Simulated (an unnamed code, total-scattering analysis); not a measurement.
# Isotope substitution on Cl in MgCl2

Two samples of MgCl2 (Mg 33.3, Cl 66.7 atom %; 1050 K, fixed volume (mean pressure -0.5 GPa); ρ₀ = 0.0317 Å⁻³) differ only in the isotope of Cl: 35Cl (b = 11.7 fm) and 37Cl (b = 3.08 fm). Other lengths: Mg 5.375 fm. The data are simulated by ab initio molecular dynamics with the unnamed code (LDA, plane waves, PAW default files, Langevin thermostat, no spin, fixed volume), at a lowered cutoff of 330 eV. The average runs over 1.01 ps of 72 atoms, so shells between rare elements are rough. Mean temperature 1063 K, largest m.s.d. 2.42 Å², energy drift -18 meV an atom (last third less first, no steady trend), Langevin friction 10 ps⁻¹; the first quarter of the run is discarded. Preparation: a classical melt of SiO2 with the elements renamed and the cell rescaled, then 0.2 ps at 1560 K with a cheaper basis and a friction of 10 ps⁻¹ (mean temperature of the first stage 1867 K), too short to forget the start in full. So short a stretch relaxes bonds and nearest shells but still remembers its start. It is a liquid as far as so short a run tells. The partials come from the cell's reciprocal vectors below 4 Å⁻¹ and from g(r) above; absorption, incoherent and inelastic scattering are left out. F(Q) = Σ ci cj bi bj (Sij − 1), in barn per steradian and atom:

```csv
Q (Å⁻¹),35Cl,37Cl,difference
0.6,-0.732,-0.101,-0.631
0.9,-0.664,-0.072,-0.592
1.2,-0.524,-0.016,-0.507
1.5,-0.636,-0.061,-0.575
1.8,-0.107,-0.050,-0.057
2.1,0.332,-0.031,0.364
2.4,0.006,-0.019,0.025
2.7,-0.132,-0.007,-0.125
3.0,-0.092,0.016,-0.108
3.3,0.134,0.049,0.085
3.6,0.171,0.038,0.133
3.9,0.138,0.013,0.125
4.2,-0.046,-0.024,-0.022
4.5,-0.152,-0.034,-0.118
4.8,-0.132,-0.025,-0.108
5.1,-0.058,-0.009,-0.049
5.4,0.027,0.007,0.020
5.7,0.091,0.018,0.072
6.0,0.095,0.021,0.074
6.3,0.043,0.011,0.032
6.6,-0.013,-0.002,-0.011
6.9,-0.046,-0.010,-0.036
7.2,-0.056,-0.013,-0.043
7.5,-0.036,-0.010,-0.026
7.8,-0.006,-0.003,-0.003
8.1,0.019,0.004,0.016
8.4,0.032,0.008,0.024
8.7,0.026,0.008,0.018
9.0,0.014,0.004,0.010
9.3,-0.001,0.000,-0.001
9.6,-0.016,-0.004,-0.012
9.9,-0.016,-0.005,-0.011
10.2,-0.014,-0.004,-0.010
10.5,-0.012,-0.002,-0.010
10.8,0.002,0.001,0.001
```

The first difference in real space, ΔG(r), in barn (from the pair functions, so without the broadening of a finite Q range):

```
r (Å)  first difference G(r)
 1.70                 -0.760
 1.78                 -0.760
 1.86                 -0.760
 1.94                 -0.760
 2.02                 -0.746
 2.10                 -0.600
 2.18                 -0.085
 2.26                  0.471
 2.34                  0.658
 2.42                  0.495
 2.50                  0.124
 2.58                 -0.204
 2.66                 -0.377
 2.74                 -0.526
 2.82                 -0.560
 2.90                 -0.546
 2.98                 -0.466
 3.06                 -0.309
 3.14                 -0.153
 3.22                  0.025
 3.30                  0.282
 3.38                  0.397
 3.46                  0.501
 3.54                  0.485
 3.62                  0.403
 3.70                  0.504
 3.78                  0.398
 3.86                  0.378
 3.94                  0.397
 4.02                  0.257
 4.10                  0.137
 4.18                  0.127
 4.26                  0.025
 4.34                  0.024
 4.42                 -0.038
 4.50                 -0.083
 4.58                 -0.134
 4.66                 -0.154
 4.74                 -0.151
 4.82                 -0.181
 4.90                 -0.197
```

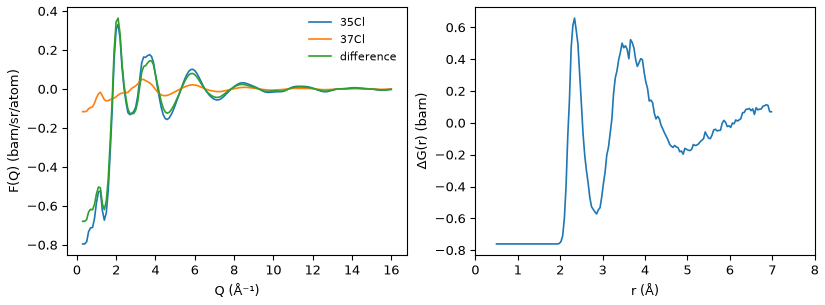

Q: What does the difference say of the neighbours of Cl?

Pairs without Cl cancel. ΔG(r) = Σ W [g(r) − 1] with W = 2 c(Cl) c(j) b(j) Δb, and c(Cl)² (b₁² − b₂²) for Cl–Cl: Cl–Mg 0.2059, Cl–Cl 0.5662 barn. At small r, ΔG → −ΣW = -0.772; in this finite cell the Cl–Cl term carries (N − 1)/N with N = 48 atoms of Cl, which gives -0.760.

The first feature, at 2.33 Å, is Cl–Mg. n = 4πρ₀ c(Mg)/W ∫ r² [ΔG − ΔG(0)] dr up to 3.28 Å gives 3.4 Mg around each Cl; the coordinates give 2.23 up to 3.28 Å; other pairs of Cl reach into the range with their own weights.

Shells of Cl from the coordinates: Mg–Cl at 2.33 Å, 2.2 neighbours to 3.28 Å; Cl–Cl at 3.68 Å, 11.8 neighbours to 5.20 Å, a soft count (first peaks with a usable minimum only).

Wall times in the study that this comes from, which may hold more runs than are used here (unnamed code, LDA, MgCl2, 72 atoms, k-mesh 1×1×1), all on 4 threads of Arm Neoverse V1, shared host:

| run | cutoff | wall time |
| --- | --- | --- |
| dynamics stopped short of 100 steps | 320 eV | 16 min |
| dynamics stopped short of 547 steps | 330 eV | 1.6 h |

[Logs are printed without paths, hosts, clocks, repeated set-up lines and the standing remarks that a program may print on its own settings, such as how far it seeks lower states.]
